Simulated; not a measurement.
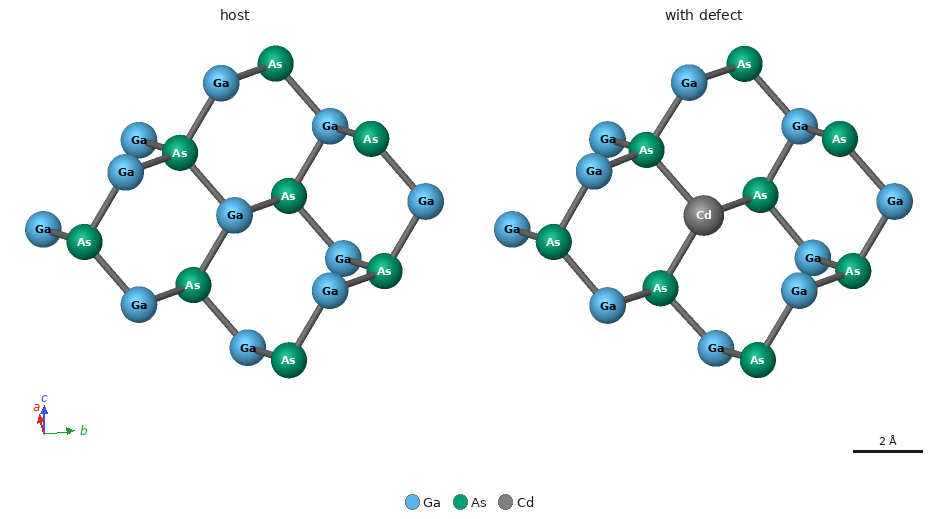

Left: perfect GaAs. Right: the same region with one point defect, after relaxing the atoms in a supercell of 64 sites. Style: ball-and-stick. Shown: the atoms within 6.0 Å of one point, in a slice 4.2 Å thick across the line of sight, from a free direction.

The calculation used an electronic-structure code, DFT, HSE06, PAW, plane waves. Set-up: plane-wave cutoff 420 eV; k-point mesh 1 × 1 × 1; mesh shifted by (0.25, 0.25, 0.25); no spin polarisation. Fermi-Dirac smearing of 0.01 eV. A uniform background neutralises the charged cell. The axes drawn are those of the host's conventional cell.

What kind of defect was made?

Answer. A gallium atom is replaced by cadmium.

The charge state of the cell is −1.

What does the relaxation do around it?

Answer. In the host the Ga atom has 4 As at 2.45 Å; the Cd atom ends with 4 As at 2.56 to 2.57 Å. Of the host's atoms, an arsenic atom moves furthest from its site, by 0.13 Å.

Limits of the set-up: the cell is charged, on a uniform background, and energies carry no finite-size correction.

The HSE06 relaxation behind this (64 atoms in its input) took 56 s on one NVIDIA GB200 GPU, with 8 threads of Arm Neoverse V2. The machine was shared with other jobs. The program was a development build.
